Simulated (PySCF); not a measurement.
**NMR shielding calculation of C₄H₆GeO**

System: C₄H₆GeO, SMILES [GeH3][c]1ccco1.
Method: GIAO wB97X-D/pcSseg-1 NMR shielding, non-relativistic, gas phase (PySCF 2.14.0).

The geometry comes from this level: PBE0-D3(BJ)/def2-SVP. Figures and captions count atoms from 1; the log counts them from 0 in places.

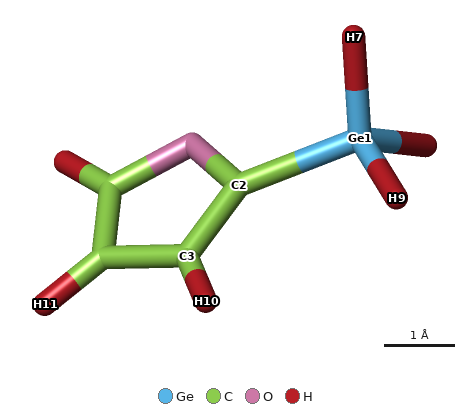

Fig. 1: The input geometry (stick view, seen at a tilt; atoms are numbered from 1 in the order of the input). Sticks mark near contacts.

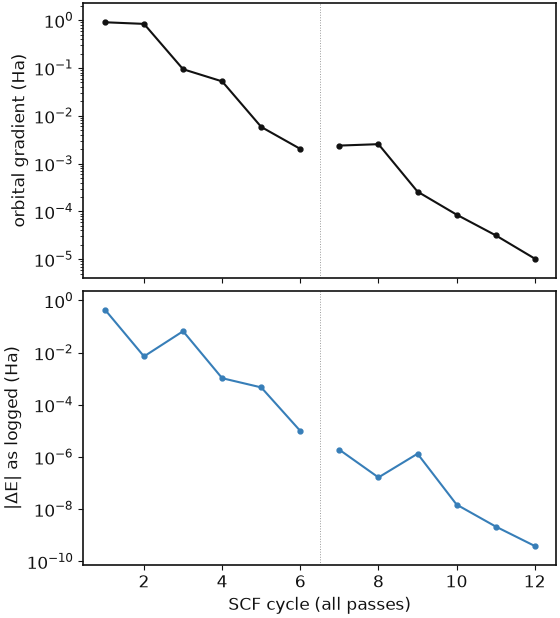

Fig. 2: Convergence of the self-consistent field: orbital gradient and size of the energy change against the SCF cycle. The dotted line marks the change from a coarse to the final integration grid. The first 6 cycles use a coarse grid, the final grid takes over at cycle 7, and the field converges after 12 cycles in all.

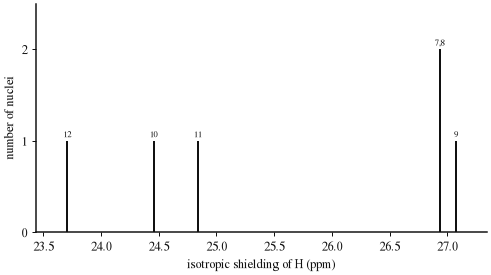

Fig. 3: Isotropic shieldings of the hydrogen nuclei in this fixed geometry, labelled by atom number; shielding grows to the right, so chemical shift grows to the left. The least shielded is H12 (23.7 ppm), the most shielded H9 (27.1 ppm).

These pictures come from the run below.

Input file
```
{"job": {"kind": "nmr", "xc": "wB97X-D", "basis": "pcSseg-1", "pop": false}, "charge": 0, "multiplicity": 1}
Ge     2.110099     0.067059    -0.084399
C      0.187602     0.021707     0.106266
C     -0.640465     0.133122     1.192383
C     -1.977129     0.015353     0.702950
C     -1.861655    -0.155344    -0.644610
O     -0.567687    -0.153575    -1.011479
H      2.531449     1.231703    -0.997131
H      2.620162    -1.251393    -0.690973
H      2.695210     0.262162     1.323123
H     -0.326906     0.281526     2.223960
H     -2.901026     0.053303     1.275956
H     -2.587934    -0.286649    -1.443097
```

The first line tells a small driver script what to run in PySCF; the rest is the geometry in Å.

What the program printed
```
coarse grid: 48152 points
cycle   1  E = -2307.8951429422  dE =  4.444e-01  |g| = 9.025e-01  |ddm| = 3.338e+00
cycle   2  E = -2307.9022882875  dE = -7.145e-03  |g| = 8.350e-01  |ddm| = 8.103e-01
cycle   3  E = -2307.9685028834  dE = -6.621e-02  |g| = 9.410e-02  |ddm| = 4.175e-01
cycle   4  E = -2307.9695473679  dE = -1.044e-03  |g| = 5.241e-02  |ddm| = 7.635e-02
cycle   5  E = -2307.9700102925  dE = -4.629e-04  |g| = 5.847e-03  |ddm| = 3.818e-02
cycle   6  E = -2307.9700201769  dE = -9.884e-06  |g| = 2.030e-03  |ddm| = 1.216e-02
final grid: 101312 points
cycle   7  E = -2307.9696381726  dE = -1.886e-06  |g| = 2.384e-03  |ddm| = 4.648e-03
cycle   8  E = -2307.9696380092  dE =  1.634e-07  |g| = 2.552e-03  |ddm| = 3.541e-03
cycle   9  E = -2307.9696393342  dE = -1.325e-06  |g| = 2.599e-04  |ddm| = 1.847e-03
cycle  10  E = -2307.9696393491  dE = -1.487e-08  |g| = 8.580e-05  |ddm| = 2.180e-04
cycle  11  E = -2307.9696393512  dE = -2.144e-09  |g| = 3.170e-05  |ddm| = 1.067e-04
cycle  12  E = -2307.9696393516  dE = -3.847e-10  |g| = 1.033e-05  |ddm| = 4.794e-05
converged SCF energy = -2307.9696393516

GIAO shielding tensors (ppm)
atom      isotropic    diamagn.    paramagn.     s11        s22        s33       span
  0 Ge    1583.669    2753.691   -1170.022   1540.983   1560.528   1649.496    108.513
  1 C       30.944     259.146    -228.202    -44.710     33.159    104.382    149.092
  2 C       54.614     255.218    -200.604    -48.392     62.025    150.208    198.600
  3 C       68.009     257.552    -189.543    -20.850     64.632    160.244    181.094
  4 C       30.652     252.097    -221.445    -51.115     36.880    106.191    157.305
  5 O       15.183     399.076    -383.893   -123.443    -84.365    253.358    376.801
  6 H       26.933      27.400      -0.467     20.764     22.209     37.826     17.061
  7 H       26.936      27.402      -0.466     20.753     22.229     37.827     17.073
  8 H       27.078      27.909      -0.831     20.344     23.146     37.743     17.399
  9 H       24.455      32.226      -7.771     21.935     23.725     27.707      5.772
 10 H       24.837      30.597      -5.760     22.852     25.389     26.271      3.419
 11 H       23.706      29.622      -5.916     20.836     24.549     25.731      4.895
```

Key numbers

```csv
quantity,value
outcome,converged
total energy,−2307.969639 hartree
HOMO,−8.54 eV
LUMO,1.63 eV
dipole moment,0.78 D
"isotropic shielding, Ge",1583.7 ppm
"isotropic shielding, C",30.7 to 68.0 ppm
"isotropic shielding, O",15.2 ppm
"isotropic shielding, H",23.7 to 27.1 ppm
hardware,"1 CPU thread, shared host"
wall time,21 s
peak memory,0.87 GiB
```

Spin–orbit coupling is left out, which matters for the heavy atoms.
